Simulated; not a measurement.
## Electronic structure of C2H6ClInO in real space

```xyz
11

C    -0.9307    0.5852    1.3311
C     0.2786   -0.1608    0.7903
In    0.3377   -0.2281   -1.3565
O     1.6196   -1.0237   -2.6366
Cl   -1.3723    0.7923   -2.5761
H    -0.9551    1.6230    0.9933
H    -1.8690    0.1254    1.0152
H    -0.9203    0.5950    2.4255
H     1.2167    0.2986    1.1112
H     0.3028   -1.1982    1.1328
H     2.3574   -1.4658   -2.2096
```

Geometry: PBE0-D4/def2-TZVP; core potentials replace the inner electrons of In.

These are results of RKS PBE0-D4/def2-TZVPP, not measurements.

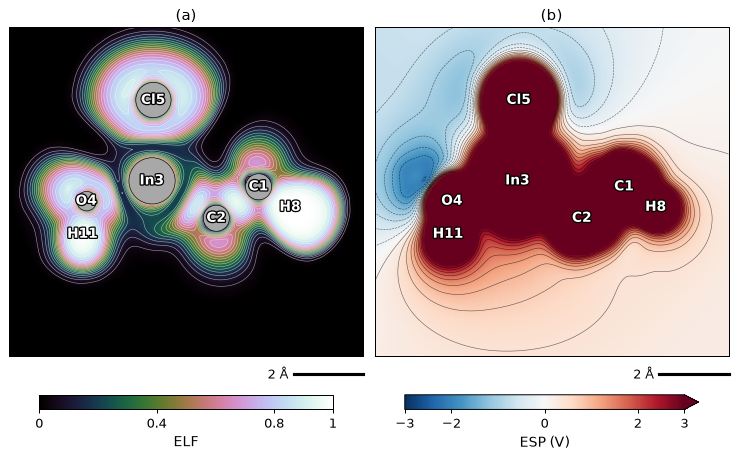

Figure 1. (a) electron localisation function; (b) molecular electrostatic potential on the plane of atoms C2, C1 and H8. Grey discs cover the atomic cores in the ELF map.

> Describe what can be read from this map.

- The plane passes through C, In, O, Cl and H nuclei.
- C–C (1.52 Å): the ELF peaks at about 0.95 between the atoms, as expected for a covalent bond.
- In–O (1.98 Å): the ELF peaks at about 0.85 in the valence shell of O, 0.6 Å from its nucleus, and drops to about 0.15 between the two atoms.
- C–In (2.15 Å): the ELF peaks at about 0.90 in the valence shell of C, 0.6 Å from its nucleus, and drops to about 0.20 between the two atoms.
- In–Cl (2.34 Å): the ELF peaks at about 0.80 in the valence shell of Cl, 0.8 Å from its nucleus, and drops to about 0.15 between the two atoms.
- O–H (0.96 Å): the ELF climbs to about 1 towards the hydrogen, as it does in any bond to H; an ordinary covalent bond to hydrogen.
- The ELF also peaks beside O4 and Cl5, away from the bonds: lone-pair regions.
- In this plane, outside the dense part of the molecule, the potential is most negative (−2.1 V) near O4.

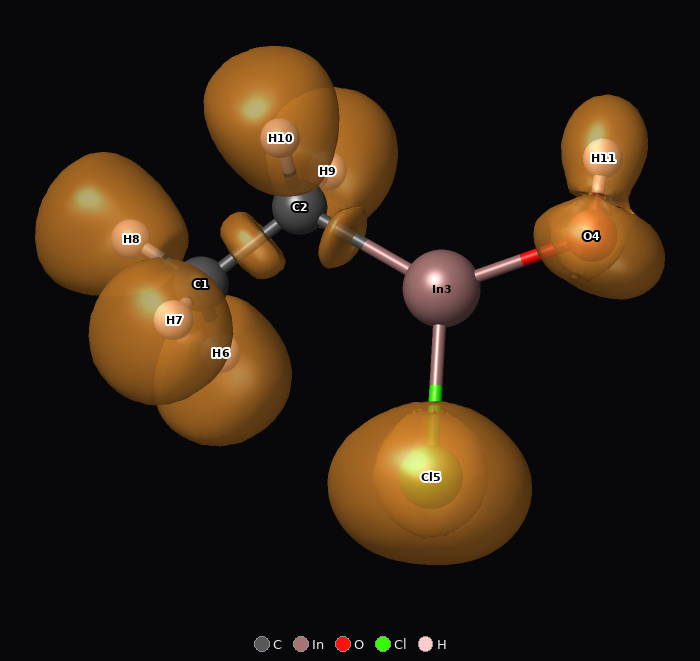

Figure 2. Isosurface of the electron localisation function at 0.8 (orange), seen at a tilt. Only the valence region is drawn (cores and ρ < 0.01 e/Å³ removed).

> Describe the localisation domains.

The ELF exceeds this value in one region between bonded C–C atoms (shared pairs), five regions around hydrogen nuclei, one lobe of the valence shell of C pointing towards In (polar bonds), one region wrapped around Cl (its valence shell) and one joined region spread over several atoms (H, O), in which their bonds and any lone pairs are merged.

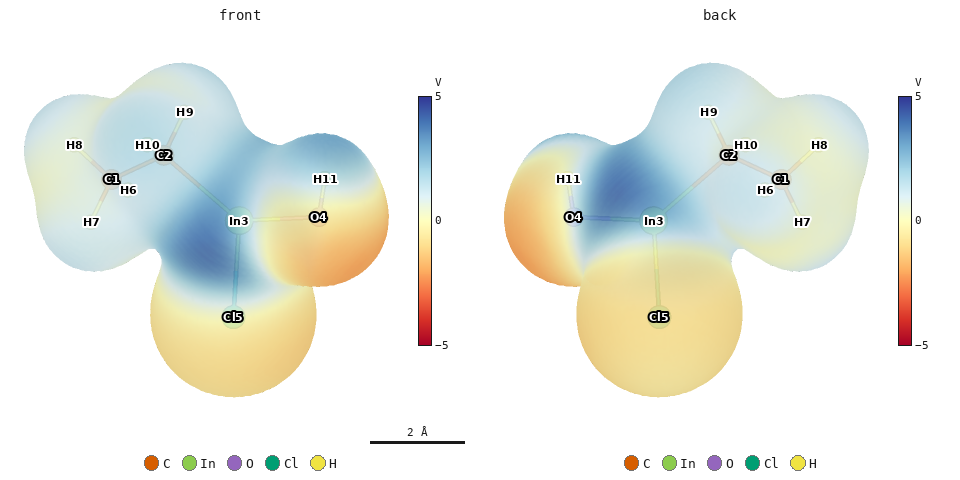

Figure 3. The electrostatic potential painted on the density surface at 0.004 e/bohr³, seen from the front and from behind; red is negative and blue positive.

> Where is the surface potential most negative and most positive?

The most negative region (about −2.0 V) lies over O4, the most positive (about +4.1 V) over In3. O4 is a likely acceptor of a hydrogen bond.

Time and hardware: the PBE0-D4/def2-TZVPP single point behind this (11 atoms in its input) took 4.9 s (wall time) on 4 threads of AMD EPYC 7B13. Command: `dft run in.yaml --threads 4 --pin off --events-out ev --progress --plain --max-ram 10444MiB`. The host was shared with other jobs. The program was a development build.
